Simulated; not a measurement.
# W(100) / 1 layer MgO / W(100): current against voltage, part 2 of 2

How does W(100) / 1 layer MgO / W(100) conduct as the bias rises, and where does the voltage fall?

unnamed code; plane-wave DFT, PBE+D3(BJ), PAW files; relaxation of a short slab with its lowest layers held; PAW set soft_1 (the session's first sound run).

So far. Step 2 (Relaxation of a short slab): The largest force component on a free atom ends at 0.021 eV/Å, under the tolerance of 0.03, after 7 steps.

## 3. Current against voltage

This step: plane-wave DFT, PBE, PAW files; density and current solved under bias between two reservoirs (Landauer), middle relaxed in a short slab, bulk layers laid on; PAW set soft_1.

System of this step: W(100) / 1 layer MgO / W(100). The cell holds 31 atoms: 29 W, 1 O and 1 Mg. Its edges and angles: a = 3.165 Å, b = 3.165 Å, c = 60.581 Å, α = 90.0°, β = 90.0°, γ = 90.0°. It derives from MgO and W. Regions: left lead, 15 atoms (15 W); barrier, 2 atoms (1 O and 1 Mg); right lead, 14 atoms (14 W). Vacuum lies along c.

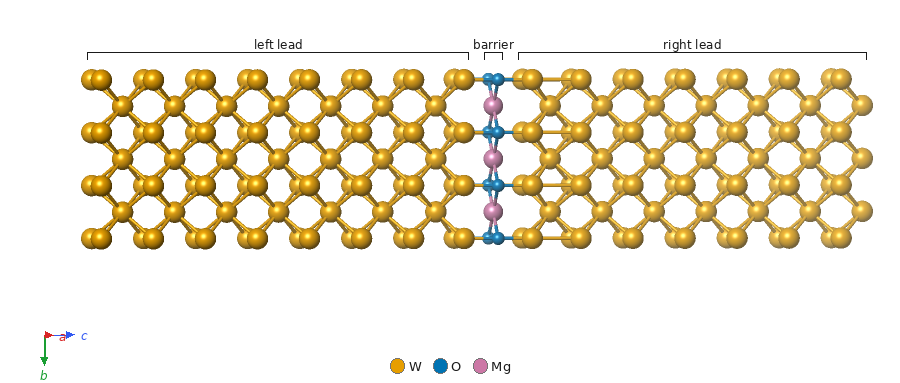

The cell of this step (tungsten orange, oxygen blue, magnesium pink). 1×3×1 cells are drawn. Some periodic images of atoms are drawn too.

Contents of input.yaml:

```yaml
crystal:
  lattice:
    - [3.1648, 0.0, 0.0]
    - [0.0, 3.1648, 0.0]
    - [0.0, 0.0, 60.5807510401]
  atoms:
    - { symbol: W, position: [0.0, 0.0, 0.1155482539] }
    - { symbol: W, position: [0.5, 0.5, 0.141668762] }
    - { symbol: W, position: [0.0, 0.0, 0.1677892701] }
    - { symbol: W, position: [0.5, 0.5, 0.1939097782] }
    - { symbol: W, position: [0.0, 0.0, 0.2200302864] }
    - { symbol: W, position: [0.5, 0.5, 0.2461507945] }
    - { symbol: W, position: [0.0, 0.0, 0.2722713026] }
    - { symbol: W, position: [0.5, 0.5, 0.2983918108] }
    - { symbol: W, position: [0.0, 0.0, 0.3245123189] }
    - { symbol: W, position: [0.5, 0.5, 0.350632827] }
    - { symbol: W, position: [0.0, 0.0, 0.3767533351] }
    - { symbol: W, position: [0.5, 0.5, 0.4028738433] }
    - { symbol: W, position: [0.0, 0.0, 0.4289943514] }
    - { symbol: W, position: [0.5, 0.5, 0.4562441625] }
    - { symbol: W, position: [0.0, 0.0, 0.4796848607] }
    - { symbol: O, position: [0.0, 0.0, 0.5139847018] }
    - { symbol: Mg, position: [0.5, 0.5, 0.5139298034] }
    - { symbol: W, position: [0.0, 0.0, 0.5482313746] }
    - { symbol: W, position: [0.5, 0.5, 0.5710056486] }
    - { symbol: W, position: [0.0, 0.0, 0.5971261567] }
    - { symbol: W, position: [0.5, 0.5, 0.6232466649] }
    - { symbol: W, position: [0.0, 0.0, 0.649367173] }
    - { symbol: W, position: [0.5, 0.5, 0.6754876811] }
    - { symbol: W, position: [0.0, 0.0, 0.7016081892] }
    - { symbol: W, position: [0.5, 0.5, 0.7277286974] }
    - { symbol: W, position: [0.0, 0.0, 0.7538492055] }
    - { symbol: W, position: [0.5, 0.5, 0.7799697136] }
    - { symbol: W, position: [0.0, 0.0, 0.8060902218] }
    - { symbol: W, position: [0.5, 0.5, 0.8322107299] }
    - { symbol: W, position: [0.0, 0.0, 0.858331238] }
    - { symbol: W, position: [0.5, 0.5, 0.8844517461] }
kpoints:
  mp_grid: { grid: [6, 6, 1] }
hamiltonian:
  xc: pbe
  pseudopotentials: { kind: paw, paw: { folder: soft_1 } }
scf:
  occupations: { method: fermi_dirac, width: 0.1 }
  max_iter: 80
output:
  current_voltage:
    leads: [[5, 7], [24, 26]]
    bias: [0.25, 0.5, 1.0]
    kmesh: [16, 16]
    de: 0.036
    electrode_ends: [14, 17]
  write_potential: true
  write_density: true
  volumetric_format: npy
  elf: true
```

The run is started by

```console
> dft run input.yaml --threads 8 --pin off --max-ram 15360MiB --backend cpu --events-out ev --progress --plain --runs-dir out
```

Numbers of over 12 decimals in the logs are rounded to 6 here.

Log:

```text
[...]
Crystal: 31 atoms, lattice volume = 606.774 Å³
Basis set: ecut = 420 eV, 11947 PW (Γ)
Bands: 254, of which v1, the nominal top of the filled ones, is band 211 counted from 1 (210 counted from 0)
Symmetry: 8 space group operations
[...]
k-points: 10 of 36
[...]
SCF iter   1: F=—  HF=-303688.284615 eV  |F-HF|=—  |Δ(HF+E_count)|=         —  Δρ=6.54e-2  dr2=4.51e2  ethr=3.10e-3  ⟨swp⟩=7.2  Hψ=10536  notcnv=0
[...]
SCF iter  12: F=-303677.238007 eV  HF=-303677.238007 eV  |F-HF|=7.04e-9  |Δ(HF+E_count)|=   5.45e-8  Δρ=1.46e-6  dr2=3.26e-8  ethr=2.37e-11  ⟨swp⟩=3.0  Hψ=4730  notcnv=0
SCF 1 converged in 12 iterations: F = -303677.238007 eV  dr2 = 3.26e-8
[...]
bias +0 V, iteration  1: dr2 2.25e-2 eV, mean Fermi level 16.4993 eV
bias +0 V, iteration  2: dr2 2.65e-3 eV, mean Fermi level 16.5023 eV
bias +0 V, iteration  3: dr2 5.04e-4 eV, mean Fermi level 16.5016 eV
bias +0 V, iteration  4: dr2 3.19e-5 eV, mean Fermi level 16.5019 eV
bias +0 V, iteration  5: dr2 4.16e-6 eV, mean Fermi level 16.5021 eV
bias +0 V, iteration  6: dr2 6.81e-7 eV, mean Fermi level 16.5022 eV
bias +0 V, iteration  7: dr2 6.25e-8 eV, mean Fermi level 16.5023 eV
bias +0.25 V, iteration  1: dr2 4.79e1 eV, mean Fermi level 16.4991 eV
bias +0.25 V, iteration  2: dr2 6.36e0 eV, mean Fermi level 16.4973 eV
bias +0.25 V, iteration  3: dr2 1.66e-1 eV, mean Fermi level 16.4988 eV
bias +0.25 V, iteration  4: dr2 1.13e-2 eV, mean Fermi level 16.4979 eV
bias +0.25 V, iteration  5: dr2 2.47e-3 eV, mean Fermi level 16.4979 eV
bias +0.25 V, iteration  6: dr2 1.65e-4 eV, mean Fermi level 16.4979 eV
bias +0.25 V, iteration  7: dr2 1.70e-6 eV, mean Fermi level 16.4979 eV
bias +0.25 V, iteration  8: dr2 2.05e-7 eV, mean Fermi level 16.4979 eV
bias +0.25 V, iteration  9: dr2 4.72e-8 eV, mean Fermi level 16.4979 eV
bias +0.5 V, iteration  1: dr2 3.94e-1 eV, mean Fermi level 16.4877 eV
bias +0.5 V, iteration  2: dr2 1.50e-1 eV, mean Fermi level 16.4871 eV
bias +0.5 V, iteration  3: dr2 8.47e-4 eV, mean Fermi level 16.4872 eV
bias +0.5 V, iteration  4: dr2 6.04e-5 eV, mean Fermi level 16.4872 eV
bias +0.5 V, iteration  5: dr2 1.21e-5 eV, mean Fermi level 16.4871 eV
bias +0.5 V, iteration  6: dr2 2.64e-6 eV, mean Fermi level 16.4871 eV
bias +0.5 V, iteration  7: dr2 7.95e-7 eV, mean Fermi level 16.4871 eV
bias +0.5 V, iteration  8: dr2 5.75e-8 eV, mean Fermi level 16.4871 eV
bias +1 V, iteration  1: dr2 2.65e0 eV, mean Fermi level 16.4841 eV
bias +1 V, iteration  2: dr2 4.28e-1 eV, mean Fermi level 16.4743 eV
bias +1 V, iteration  3: dr2 1.06e-1 eV, mean Fermi level 16.4754 eV
bias +1 V, iteration  4: dr2 1.99e-2 eV, mean Fermi level 16.4759 eV
bias +1 V, iteration  5: dr2 1.01e-3 eV, mean Fermi level 16.4764 eV
bias +1 V, iteration  6: dr2 3.60e-4 eV, mean Fermi level 16.4766 eV
bias +1 V, iteration  7: dr2 8.13e-5 eV, mean Fermi level 16.4766 eV
bias +1 V, iteration  8: dr2 9.48e-6 eV, mean Fermi level 16.4766 eV
bias +1 V, iteration  9: dr2 6.21e-7 eV, mean Fermi level 16.4766 eV
bias +1 V, iteration 10: dr2 8.25e-8 eV, mean Fermi level 16.4766 eV
transmission: 147 of 1440 steps passed
transmission: 288 of 1440 steps passed
[...]
transmission: 1440 of 1440 steps passed
[...]
SCF converged after 12 iterations
Free energy (F): -303677.238007 eV
[...]
Internal energy: -303676.633525 eV  (E = F + TS)
E sigma→0 (E₀):  -303676.935766 eV
Entropy (-TS):   -0.604482 eV (-19.499 meV/atom)
Fermi energy:    16.501920 eV
[...]
--- Band table (eV; the first three rows and the last of 10) ---
  k-point 0: bands = [... 207 lower, 16.0589, 16.0589, 16.2094, 16.2100, 16.2528, 16.2528, 16.2588, 16.3576, ... 39 higher]
  k-point 1: bands = [... 207 lower, 16.4544, 16.5472, 16.5999, 16.6249, 16.6260, 16.7230, 16.7767, 16.7956, ... 39 higher]
  k-point 2: bands = [... 207 lower, 15.9895, 16.1308, 16.3024, 16.4060, 16.4698, 16.5537, 16.6730, 16.6958, ... 39 higher]
  k-point 9: bands = [... 207 lower, 17.7184, 17.7184, 18.4055, 18.4068, 18.6406, 18.6406, 18.6420, 18.6420, ... 39 higher]
--- Current–voltage curve ---
  leads      : [5, 7] from 7.00 to 25.99 and [24, 26] from 34.59 to 53.58 Å, reservoirs outside 19.08 and 41.50
  electrodes : end at 29.06 and 33.21 Å
  density    : 392 bands, filled at a thermal energy of 1.000e-1 eV; current at 300 K
  bias (V)   current (A)   every other point   every other energy   edges, levels   drop (V)   electrons moved   misfit (meV)   iterations
        +0      0.0000e0            0.0000e0             0.0000e0        0.0000e0     +0.000            0.00e0           96.5   7
     +0.25     3.0005e-6           2.4200e-6            3.0014e-6       4.4814e-8     +0.202           5.82e-4          109.5   9
      +0.5     5.5345e-6           4.8111e-6            5.5370e-6       4.3801e-8     +0.416           1.96e-3          123.8   8
        +1     1.0003e-5           9.0466e-6            9.9975e-6       1.2953e-8     +0.855           9.45e-3          136.9   10
  At 0 V the conductance is 1.2337e-5 S, 1.2318e14 S/m².
```

Run time: 17 min. Hardware: 8 threads of Arm Neoverse V1, shared host; peak memory 9.2 GiB.

This step gave:

| Quantity | Value |
| --- | --- |
| free energy | -303677.2380 eV |
| energy at zero smearing | -303676.9358 eV |
| Fermi energy | 16.50 eV |
| conductance at 0 V | 1.23e14 S/m² |
| conductance at 0 V per cell | 0.1592 G₀ |
| current at 0.25 V | 3.00e-6 A |
| voltage drop at 0.25 V | 0.2018 V |
| current at 0.5 V | 5.53e-6 A |
| voltage drop at 0.5 V | 0.4163 V |
| current at 1 V | 1.00e-5 A |
| voltage drop at 1 V | 0.8554 V |
| cell area | 10.02 Å² |
| I/V at the lowest positive bias, per cell | 0.1549 G₀ |

Cell area 10.016 Å². Current through one cell, I against bias:

| bias (V) | current through one cell, I (μA) |
| --- | --- |
| 0.000 | 0 |
| 0.250 | 3.00 |
| 0.500 | 5.53 |
| 1.000 | 10.0 |

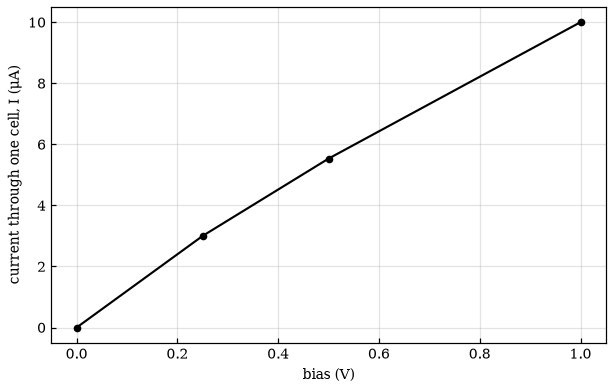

Current through one cell, I against bias.

Curves for up to five of the biases; the window between the two Fermi levels is ±V/2. Transmission per spin, zone mean against energy, zero at the mean Fermi level; read off at these points:

| energy (eV) | 0 V | 0.25 V | 0.5 V | 1 V |
| --- | --- | --- | --- | --- |
| -0.72 | - | - | - | 0.226 |
| -0.60 | - | - | - | 0.154 |
| -0.50 | - | - | 0.212 | 0.135 |
| -0.40 | - | - | 0.166 | 0.150 |
| -0.36 | - | 0.192 | 0.194 | 0.151 |
| -0.32 | - | 0.190 | 0.178 | 0.165 |
| -0.20 | 0.193 | 0.166 | 0.176 | 0.146 |
| -0.11 | 0.179 | 0.203 | 0.163 | 0.125 |
| 0.00 | 0.160 | 0.148 | 0.146 | 0.142 |
| 0.20 | 0.129 | 0.116 | 0.123 | 0.121 |
| 0.25 | 0.137 | 0.122 | 0.114 | 0.107 |
| 0.40 | - | - | 0.112 | 0.117 |
| 0.60 | - | - | - | 0.105 |

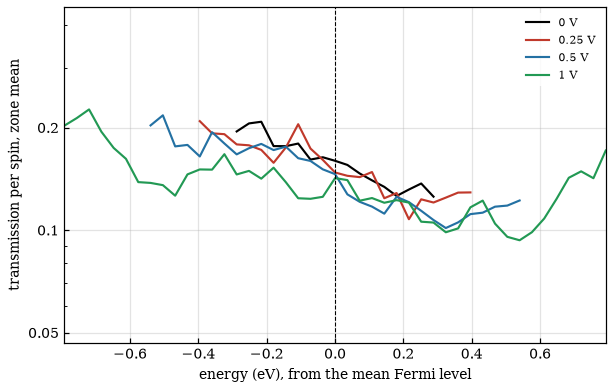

Transmission per spin, zone mean, plotted against energy.

Open channels of the leads at 0 V, zone mean against energy, zero at the Fermi level:

| energy (eV) | channels left | channels right |
| --- | --- | --- |
| -0.288 | 1.13 | 1.13 |
| -0.252 | 1.16 | 1.16 |
| -0.216 | 1.16 | 1.16 |
| -0.180 | 1.15 | 1.15 |
| -0.144 | 1.18 | 1.15 |
| -0.108 | 1.18 | 1.18 |
| -0.072 | 1.16 | 1.18 |
| -0.036 | 1.26 | 1.26 |
| 0.000 | 1.32 | 1.32 |
| 0.036 | 1.41 | 1.41 |
| 0.072 | 1.38 | 1.45 |
| 0.108 | 1.38 | 1.40 |
| 0.144 | 1.46 | 1.43 |
| 0.180 | 1.49 | 1.40 |
| 0.216 | 1.49 | 1.49 |
| 0.252 | 1.59 | 1.49 |
| 0.288 | 1.63 | 1.57 |

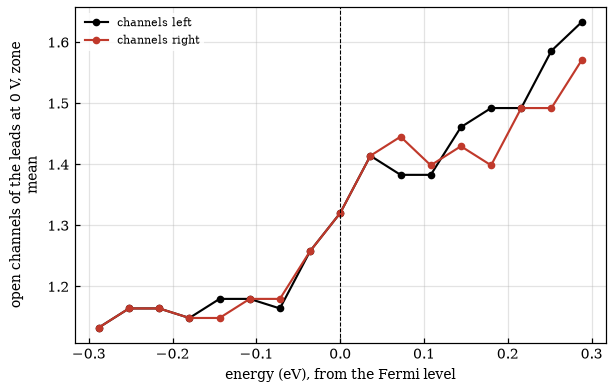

Open channels of the leads at 0 V, zone mean against energy.

The Hartree potential energy less that at 0 V, planar mean by z:

| z (Å) | 0.25 V (eV) | 0.5 V (eV) | 1 V (eV) |
| --- | --- | --- | --- |
| 0 | -0.00354 | -0.0117 | -0.0184 |
| 5 | 0.114 | 0.223 | 0.453 |
| 10 | 0.119 | 0.233 | 0.471 |
| 15 | 0.108 | 0.214 | 0.441 |
| 20 | 0.0945 | 0.193 | 0.411 |
| 25 | 0.0844 | 0.180 | 0.378 |
| 30 | 0.0158 | 0.0723 | 0.193 |
| 35 | -0.0542 | -0.107 | -0.293 |
| 40 | -0.102 | -0.215 | -0.431 |
| 45 | -0.112 | -0.235 | -0.473 |
| 50 | -0.127 | -0.262 | -0.520 |
| 55 | -0.128 | -0.262 | -0.523 |
| 60 | -0.0180 | -0.0407 | -0.0770 |

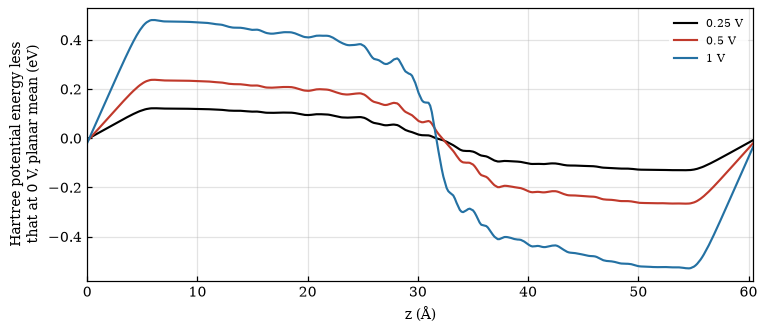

Hartree potential energy less that at 0 V, planar mean against z.

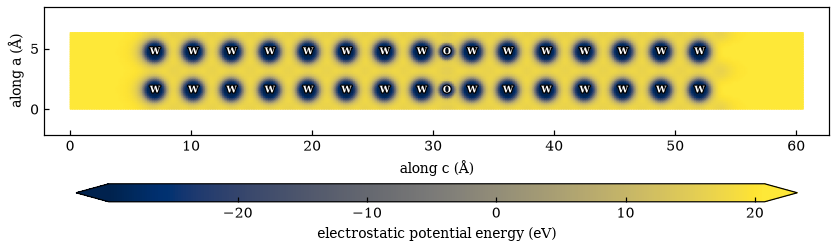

Electrostatic potential energy in the ca plane at fractional y = 0.000, with atoms of W and O within 0.2 Å of it. With pseudopotentials it is smooth inside the atoms' cores, unlike the true potential. The map starts off the cell's origin, so that atoms lie inside it.

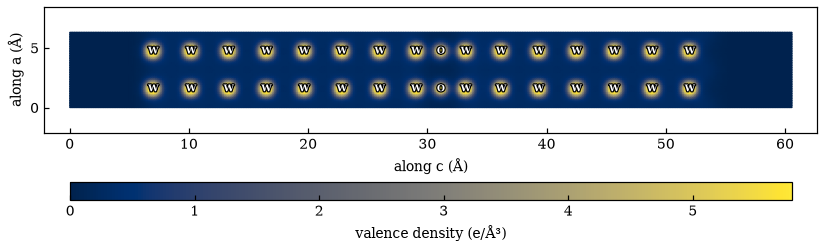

Valence density in the ca plane at fractional y = 0.000, with atoms of W and O within 0.2 Å of it. It is the smooth field of the valence electrons, not physical close to the nuclei. The map starts off the cell's origin, so that atoms lie inside it.

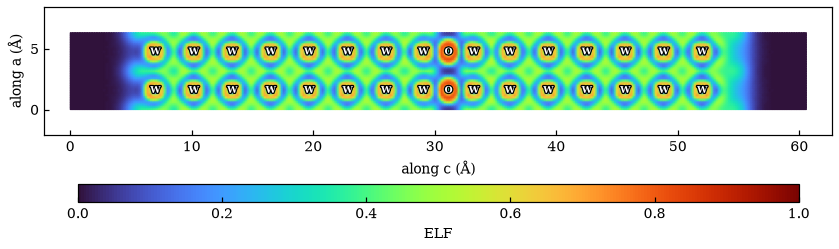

ELF in the ca plane at fractional y = 0.000, with atoms of W and O within 0.2 Å of it. It is the smooth field of the valence electrons, not physical close to the nuclei. The map starts off the cell's origin, so that atoms lie inside it.

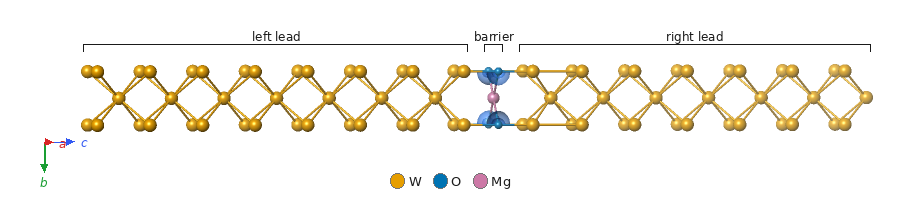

Surface of ELF = 0.74.

The biased cycles converged, and the potential of a lead differs from one period to the next by at most 137 meV, more than the few hundredths of an eV wanted.

By hand: at 1 V the transmission averages 0.129 per spin between −V/2 and V/2, so I ≈ G0 T V = 7.748×10⁻⁵ S × 0.129 × 1 V = 1.0e-5 A, against 1.0e-5 A from the program's sum.

## 4. Slope of the curve

This step: plane-wave DFT, PBE, PAW files; density and current solved under bias between two reservoirs (Landauer), differences of the sweep; PAW set soft_1.

dI/dV by differences against bias:

| bias (V) | dI/dV by differences (G0 a cell) |
| --- | --- |
| 0.125 | 0.155 |
| 0.375 | 0.131 |
| 0.750 | 0.115 |

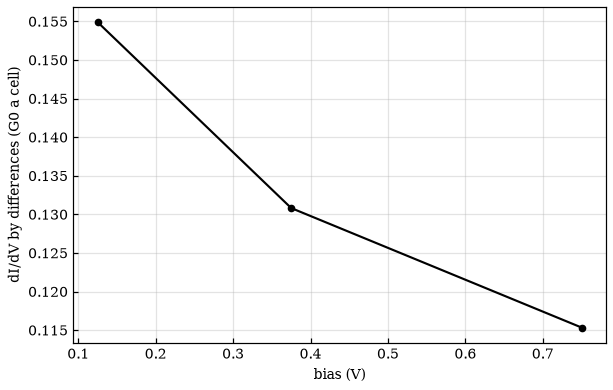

dI/dV by differences against bias.

## 5. Results

```yaml
conductance_at_0_v: 1.2e14 S/m²
current_density_at_0p25_v: 3.00e13 A/m²
current_density_at_0p5_v: 5.53e13 A/m²
current_density_at_1_v: 9.99e13 A/m²
voltage_drop_at_1_v: 0.855 V
```

**Reading.** The junction passes 1.0e14 A/m² at 1 V and has a conductance of 1.2e14 S/m² at 0 V. With 0.16 G0 per surface cell the junction lies between tunnelling and contact. 85.5 % of the bias falls between the cuts in the two leads at 1 V, the rest at the reservoirs. I/V changes by a factor of 0.83 from 0.25 to 1 V: the curve is sublinear. The leads' potential fails to repeat by up to 137 meV, more than the few hundredths of an eV wanted. On every other k-point the current differs by up to 19 % (at 0.25 V), so the mesh isn't converged. So thin a layer is no tunnel barrier yet. Spin-orbit coupling is left out, which matters for W. The MgO is strained by 6.3 % in plane.

[Logs are printed without paths, hosts, clocks, repeated set-up lines and the standing remarks that a program may print on its own settings, such as how far it seeks lower states.]

[Hosts, paths, dates, database ids (printed as entryN), source tags and the programs' standing remarks are cut or masked in the printed files.]
